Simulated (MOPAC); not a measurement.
**Geometry relaxation, with input and output: CH7B2NOSi (part 1 of 2)**

- system: CH7B2NOSi, SMILES BB1OCN1[SiH3]
- method: PM3, closed shell (MOPAC 23.2.5)

The atoms were displaced at random from an optimised geometry.

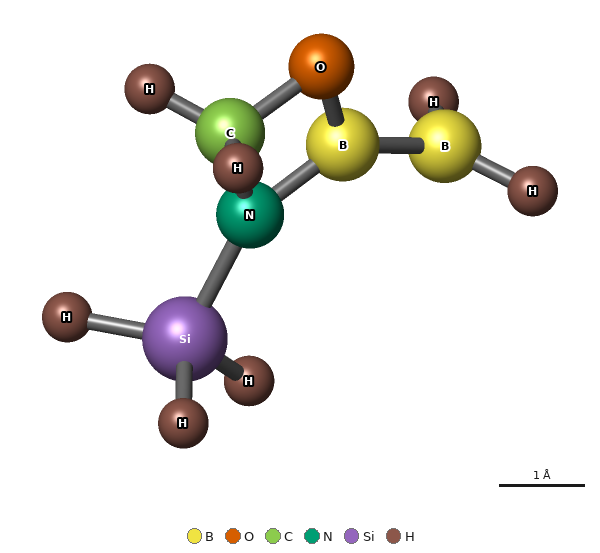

Figure 1. The structure as given in the input (ball-and-stick view, seen at a tilt).

Key numbers:

- outcome: converged
- total energy: −34.781299 hartree
- dispersion energy: 0.000000 hartree
- heat of formation: −40.04 kcal/mol
- basis functions: 31
- largest force: 0.001 eV/Å
- HOMO: −9.54 eV
- LUMO: −0.31 eV
- dipole moment: 2.39 D
- hardware: 1 thread of Arm Neoverse V1, 24 GiB of memory available, shared host
- peak memory: 0.095 GiB

MOPAC's energies along a path are heats of formation.

The input (calc.mop):
```
PM3 EF BONDS CYCLES=300 CHARGE=0 GNORM=0.05 GRADIENTS DISP THREADS=1 AUX(PRECISION=6)
CH7B2NOSi charge 0
BB1OCN1[SiH3]
B     -0.461103 1    -0.678112 1    -2.293451 1
B      0.102782 1     0.293597 1    -1.025985 1
O      0.694031 1     1.546042 1    -1.062199 1
C      0.750323 1     1.485901 1     0.327827 1
N      0.101381 1     0.178954 1     0.381527 1
Si    -0.337625 1    -0.908556 1     1.670393 1
H      0.240906 1    -1.483394 1    -2.823147 1
H     -1.587904 1    -0.602463 1    -2.728482 1
H      1.790109 1     1.493601 1     0.721118 1
H      0.160070 1     2.274665 1     0.807919 1
H     -0.952207 1    -2.078177 1     1.027981 1
H     -1.316884 1    -0.267083 1     2.576529 1
H      0.848380 1    -1.306085 1     2.480906 1
```

Command:
```bash
mopac calc.mop
```

Output:
```
MOPAC v23.2.5
PM3 CALCULATION RESULTS

 *  PM3        - The PM3 Hamiltonian to be used
 *
 *
 *
 *                 CHARGE ON SYSTEM = 0
 *
 *
 *
 *  EF         - USE EF ROUTINE FOR MINIMUM SEARCH
 *  THREADS=1  - MULTI-THREADING NOT USED
 *  CYCLES=    - DO A MAXIMUM OF 300 STEPS
 *  GNORM      - EXIT WHEN GRADIENT NORM DROPS BELOW 0.050
 *  AUX        - OUTPUT AUXILIARY INFORMATION
 *  GRADIENTS  - ALL GRADIENTS TO BE PRINTED
 *  DISP       - PRINT DISPERSION AND HYDROGEN BOND ENERGIES
 *  BONDS      - FINAL BOND-ORDER MATRIX TO BE PRINTED
PM3 EF BONDS CYCLES=300 CHARGE=0 GNORM=0.05 GRADIENTS DISP THREADS=1 AUX(PRECISION=6)
 CH7B2NOSi charge 0
 BB1OCN1[SiH3]
   ATOM   CHEMICAL          X               Y               Z
  NUMBER   SYMBOL      (ANGSTROMS)     (ANGSTROMS)     (ANGSTROMS)

     1       B         -0.46110300  *  -0.67811200  *  -2.29345100  *
     2       B          0.10278200  *   0.29359700  *  -1.02598500  *
     3       O          0.69403100  *   1.54604200  *  -1.06219900  *
     4       C          0.75032300  *   1.48590100  *   0.32782700  *
     5       N          0.10138100  *   0.17895400  *   0.38152700  *
     6      Si         -0.33762500  *  -0.90855600  *   1.67039300  *
     7       H          0.24090600  *  -1.48339400  *  -2.82314700  *
     8       H         -1.58790400  *  -0.60246300  *  -2.72848200  *
     9       H          1.79010900  *   1.49360100  *   0.72111800  *
    10       H          0.16007000  *   2.27466500  *   0.80791900  *
    11       H         -0.95220700  *  -2.07817700  *   1.02798100  *
    12       H         -1.31688400  *  -0.26708300  *   2.57652900  *
    13       H          0.84838000  *  -1.30608500  *   2.48090600  *

          CARTESIAN COORDINATES

    NO.       ATOM           X           Y           Z

     1         B         -0.4611     -0.6781     -2.2935
     2         B          0.1028      0.2936     -1.0260
     3         O          0.6940      1.5460     -1.0622
     4         C          0.7503      1.4859      0.3278
     5         N          0.1014      0.1790      0.3815
     6        Si         -0.3376     -0.9086      1.6704
     7         H          0.2409     -1.4834     -2.8231
     8         H         -1.5879     -0.6025     -2.7285
     9         H          1.7901      1.4936      0.7211
    10         H          0.1601      2.2747      0.8079
    11         H         -0.9522     -2.0782      1.0280
    12         H         -1.3169     -0.2671      2.5765
    13         H          0.8484     -1.3061      2.4809

           Empirical Formula: C H7 N O B2 Si  =    13 atoms

      MOLECULAR POINT GROUP   :   Cs

      RHF CALCULATION, NO. OF DOUBLY OCCUPIED LEVELS = 16

          Geometry optimization using EF

          DIAGONAL MATRIX USED AS START HESSIAN
```

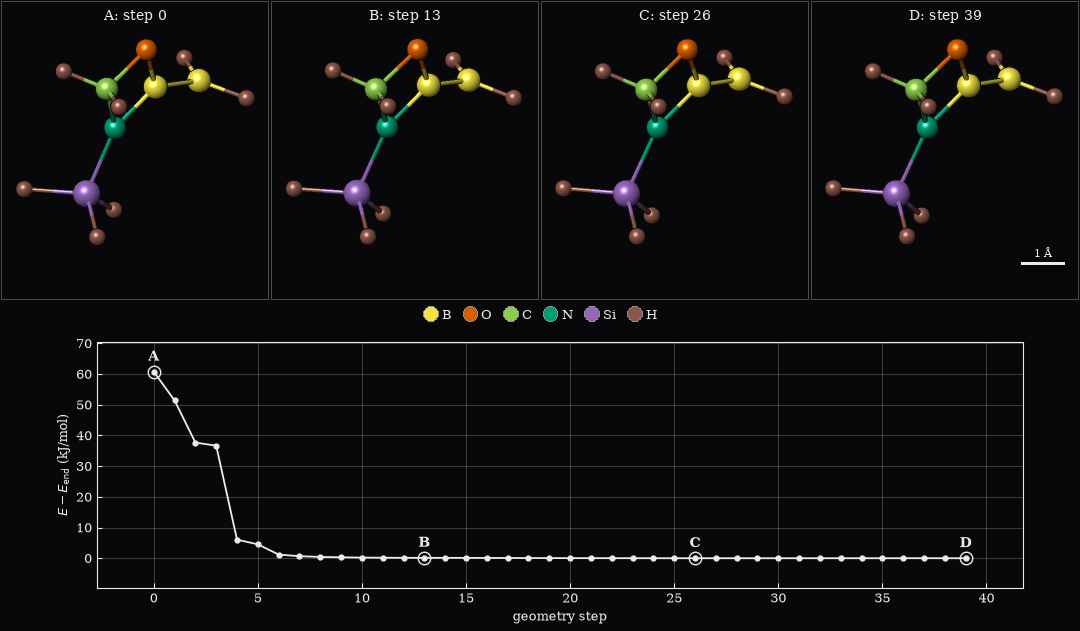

Figure 2. Frames of the relaxation (ball-and-stick view, seen at a tilt) above the curves, on which the letters mark them (steps are counted from 0).

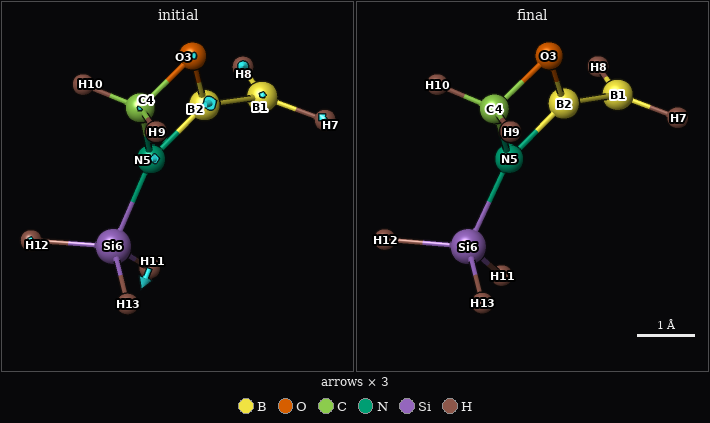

Figure 3. Before (left) and after (right) the relaxation, at one scale (ball-and-stick view, seen at a tilt). The teal arrows give the displacements, magnified 3 times. The energy falls by 60.8 kJ/mol in 39 geometry steps. The largest force component goes from 4.8 to 0.00082 eV/Å. The largest move after the best rigid fit is that of H11, 0.15 Å. Largest moves by element: H 0.15 Å, B 0.14 Å, N 0.07 Å, O 0.04 Å, C 0.03 Å, Si 0.01 Å. Distances before and after: B1–B2 1.694 → 1.553 Å, B1–H8 1.210 → 1.143 Å, O3–C4 1.392 → 1.449 Å, B2–O3 1.385 → 1.441 Å. Among the angles that change: C4–N5–Si6 134.2° → 129.0°, B2–N5–C4 83.7° → 88.6°, O3–B2–N5 95.7° → 90.8°. (Atoms are counted from 1 in the order of the input.)

```
 CYCLE:     1 TIME:   0.004 TIME LEFT:  2.00D  GRAD.:   199.406 HEAT: -25.51977
 CYCLE:     2 TIME:   0.004 TIME LEFT:  2.00D  GRAD.:   196.704 HEAT: -27.75916
 CYCLE:     3 TIME:   0.000 TIME LEFT:  2.00D  GRAD.:   152.095 HEAT: -31.03742
 CYCLE:     4 TIME:   0.004 TIME LEFT:  2.00D  GRAD.:   164.486 HEAT: -31.28252
 CYCLE:     5 TIME:   0.004 TIME LEFT:  2.00D  GRAD.:    53.355 HEAT: -38.59701
 CYCLE:     6 TIME:   0.004 TIME LEFT:  2.00D  GRAD.:    52.006 HEAT: -38.95818
 CYCLE:     7 TIME:   0.004 TIME LEFT:  2.00D  GRAD.:    16.040 HEAT: -39.76069
 CYCLE:     8 TIME:   0.004 TIME LEFT:  2.00D  GRAD.:     9.625 HEAT: -39.88327
 CYCLE:     9 TIME:   0.000 TIME LEFT:  2.00D  GRAD.:     4.458 HEAT: -39.94231
 CYCLE:    10 TIME:   0.004 TIME LEFT:  2.00D  GRAD.:     6.355 HEAT: -39.97091
 CYCLE:    11 TIME:   0.000 TIME LEFT:  2.00D  GRAD.:     5.525 HEAT: -39.99283
 CYCLE:    12 TIME:   0.004 TIME LEFT:  2.00D  GRAD.:     3.137 HEAT: -40.00473
 CYCLE:    13 TIME:   0.000 TIME LEFT:  2.00D  GRAD.:     1.844 HEAT: -40.01160
 CYCLE:    14 TIME:   0.004 TIME LEFT:  2.00D  GRAD.:     1.235 HEAT: -40.01381
 CYCLE:    15 TIME:   0.000 TIME LEFT:  2.00D  GRAD.:     1.011 HEAT: -40.01515
 CYCLE:    16 TIME:   0.004 TIME LEFT:  2.00D  GRAD.:     0.924 HEAT: -40.01644
 CYCLE:    17 TIME:   0.000 TIME LEFT:  2.00D  GRAD.:     1.309 HEAT: -40.01983
 CYCLE:    18 TIME:   0.004 TIME LEFT:  2.00D  GRAD.:     1.655 HEAT: -40.02400
 CYCLE:    19 TIME:   0.000 TIME LEFT:  2.00D  GRAD.:     1.584 HEAT: -40.02865
 CYCLE:    20 TIME:   0.004 TIME LEFT:  2.00D  GRAD.:     1.220 HEAT: -40.03258
 CYCLE:    21 TIME:   0.000 TIME LEFT:  2.00D  GRAD.:     1.024 HEAT: -40.03539
 CYCLE:    22 TIME:   0.004 TIME LEFT:  2.00D  GRAD.:     0.906 HEAT: -40.03756
 CYCLE:    23 TIME:   0.000 TIME LEFT:  2.00D  GRAD.:     0.843 HEAT: -40.03941
 CYCLE:    24 TIME:   0.004 TIME LEFT:  2.00D  GRAD.:     0.690 HEAT: -40.04088
 CYCLE:    25 TIME:   0.004 TIME LEFT:  2.00D  GRAD.:     0.563 HEAT: -40.04186
 CYCLE:    26 TIME:   0.000 TIME LEFT:  2.00D  GRAD.:     0.421 HEAT: -40.04241
 CYCLE:    27 TIME:   0.004 TIME LEFT:  2.00D  GRAD.:     0.309 HEAT: -40.04273
 CYCLE:    28 TIME:   0.000 TIME LEFT:  2.00D  GRAD.:     0.239 HEAT: -40.04291
 CYCLE:    29 TIME:   0.004 TIME LEFT:  2.00D  GRAD.:     0.189 HEAT: -40.04303
 CYCLE:    30 TIME:   0.000 TIME LEFT:  2.00D  GRAD.:     0.165 HEAT: -40.04309
 CYCLE:    31 TIME:   0.004 TIME LEFT:  2.00D  GRAD.:     0.158 HEAT: -40.04314
 CYCLE:    32 TIME:   0.000 TIME LEFT:  2.00D  GRAD.:     0.168 HEAT: -40.04319
 CYCLE:    33 TIME:   0.004 TIME LEFT:  2.00D  GRAD.:     0.200 HEAT: -40.04326
 CYCLE:    34 TIME:   0.000 TIME LEFT:  2.00D  GRAD.:     0.243 HEAT: -40.04333
 CYCLE:    35 TIME:   0.004 TIME LEFT:  2.00D  GRAD.:     0.215 HEAT: -40.04341
 CYCLE:    36 TIME:   0.000 TIME LEFT:  2.00D  GRAD.:     0.194 HEAT: -40.04348
 CYCLE:    37 TIME:   0.004 TIME LEFT:  2.00D  GRAD.:     0.123 HEAT: -40.04354
 CYCLE:    38 TIME:   0.004 TIME LEFT:  2.00D  GRAD.:     0.945 HEAT: -40.04090
 CYCLE:    39 TIME:   0.004 TIME LEFT:  2.00D  GRAD.:     0.057 HEAT: -40.04359
 CYCLE:    40 TIME:   0.000 TIME LEFT:  2.00D  GRAD.:     0.050 HEAT: -40.04358

     GRADIENT =  0.04973 IS LESS THAN CUTOFF =  0.05000

 -------------------------------------------------------------------------------
 PM3 EF BONDS CYCLES=300 CHARGE=0 GNORM=0.05 GRADIENTS DISP THREADS=1 AUX(PRECISION=6)
 CH7B2NOSi charge 0
 BB1OCN1[SiH3]

     GEOMETRY OPTIMISED USING EIGENVECTOR FOLLOWING (EF).
     SCF FIELD WAS ACHIEVED

                              PM3 CALCULATION

          FINAL HEAT OF FORMATION =        -40.04358 KCAL/MOL =    -167.54236 KJ/MOL

          TOTAL ENERGY            =     -21825.59481 KCAL/MOL = ELECTRONIC ENERGY + CORE-CORE REPULSION
          ENERGY OF ATOMS         =      21785.55123 KCAL/MOL
                              SUM =        -40.04358 KCAL/MOL
          DISPERSION ENERGY       =          0.00000 KCAL/MOL
                              SUM =        -40.04358 KCAL/MOL = FINAL HEAT OF FORMATION

          TOTAL ENERGY            =       -946.44737 EV
          ELECTRONIC ENERGY       =      -3399.52732 EV
          CORE-CORE REPULSION     =       2453.07995 EV
          COSMO AREA              =        149.08 SQUARE ANGSTROMS
          COSMO VOLUME            =        143.74 CUBIC ANGSTROMS

          GRADIENT NORM           =          0.04973          =       0.01379 PER ATOM
          IONIZATION POTENTIAL    =          9.543893 EV
          HOMO LUMO ENERGIES (EV) =         -9.544 -0.306
          NO. OF FILLED LEVELS    =         16
          MOLECULAR WEIGHT        =         98.7779         POINT GROUP:  Cs

          MOLECULAR DIMENSIONS (Angstroms)

            Atom       Atom       Distance
            H    13    H     8     5.75167
            H     9    H    11     4.60151
            H     7    H    12     3.97041

          SCF CALCULATIONS        =         46

          WALL-CLOCK TIME         =      0.102 SECONDS
          COMPUTATION TIME        =      0.101 SECONDS

       FINAL  POINT  AND  DERIVATIVES

   PARAMETER     ATOM    TYPE            VALUE        GRADIENT
      1          1  B    CARTESIAN X    -0.441011      0.009898  KCAL/ANGSTROM
      2          1  B    CARTESIAN Y    -0.636686     -0.001319  KCAL/ANGSTROM
      3          1  B    CARTESIAN Z    -2.299623     -0.007286  KCAL/ANGSTROM
      4          2  B    CARTESIAN X     0.056964     -0.018574  KCAL/ANGSTROM
      5          2  B    CARTESIAN Y     0.239932      0.006065  KCAL/ANGSTROM
      6          2  B    CARTESIAN Z    -1.118783      0.004341  KCAL/ANGSTROM
      7          3  O    CARTESIAN X     0.689994     -0.002561  KCAL/ANGSTROM
      8          3  O    CARTESIAN Y     1.534089      0.010698  KCAL/ANGSTROM
      9          3  O    CARTESIAN Z    -1.075846     -0.001582  KCAL/ANGSTROM
     10          4  C    CARTESIAN X     0.754529      0.011507  KCAL/ANGSTROM
     11          4  C    CARTESIAN Y     1.490601     -0.001088  KCAL/ANGSTROM
     12          4  C    CARTESIAN Z     0.370612     -0.000475  KCAL/ANGSTROM
     13          5  N    CARTESIAN X     0.099801      0.018976  KCAL/ANGSTROM
     14          5  N    CARTESIAN Y     0.146564     -0.001530  KCAL/ANGSTROM
     15          5  N    CARTESIAN Z     0.340603     -0.007344  KCAL/ANGSTROM
     16          6 Si    CARTESIAN X    -0.339247      0.004379  KCAL/ANGSTROM
     17          6 Si    CARTESIAN Y    -0.904337     -0.004471  KCAL/ANGSTROM
     18          6 Si    CARTESIAN Z     1.685969     -0.003229  KCAL/ANGSTROM
     19          7  H    CARTESIAN X     0.241943      0.000877  KCAL/ANGSTROM
     20          7  H    CARTESIAN Y    -1.408070     -0.009262  KCAL/ANGSTROM
     21          7  H    CARTESIAN Z    -2.793882      0.002336  KCAL/ANGSTROM
     22          8  H    CARTESIAN X    -1.511397     -0.013177  KCAL/ANGSTROM
     23          8  H    CARTESIAN Y    -0.550767     -0.007136  KCAL/ANGSTROM
     24          8  H    CARTESIAN Z    -2.690408      0.000563  KCAL/ANGSTROM
     25          9  H    CARTESIAN X     1.792088      0.016733  KCAL/ANGSTROM
     26          9  H    CARTESIAN Y     1.516607      0.004126  KCAL/ANGSTROM
     27          9  H    CARTESIAN Z     0.748140      0.001809  KCAL/ANGSTROM
     28         10  H    CARTESIAN X     0.174098     -0.010750  KCAL/ANGSTROM
     29         10  H    CARTESIAN Y     2.302365     -0.012197  KCAL/ANGSTROM
     30         10  H    CARTESIAN Z     0.843736      0.002517  KCAL/ANGSTROM
     31         11  H    CARTESIAN X    -0.965324     -0.008955  KCAL/ANGSTROM
     32         11  H    CARTESIAN Y    -2.157412      0.004847  KCAL/ANGSTROM
     33         11  H    CARTESIAN Z     1.157596      0.008367  KCAL/ANGSTROM
     34         12  H    CARTESIAN X    -1.314358     -0.005380  KCAL/ANGSTROM
     35         12  H    CARTESIAN Y    -0.228839      0.001849  KCAL/ANGSTROM
     36         12  H    CARTESIAN Z     2.601731     -0.001599  KCAL/ANGSTROM
     37         13  H    CARTESIAN X     0.865687     -0.002975  KCAL/ANGSTROM
     38         13  H    CARTESIAN Y    -1.272867      0.009419  KCAL/ANGSTROM
     39         13  H    CARTESIAN Z     2.497048      0.001583  KCAL/ANGSTROM

   ATOM   CHEMICAL          X               Y               Z
  NUMBER   SYMBOL      (ANGSTROMS)     (ANGSTROMS)     (ANGSTROMS)
```
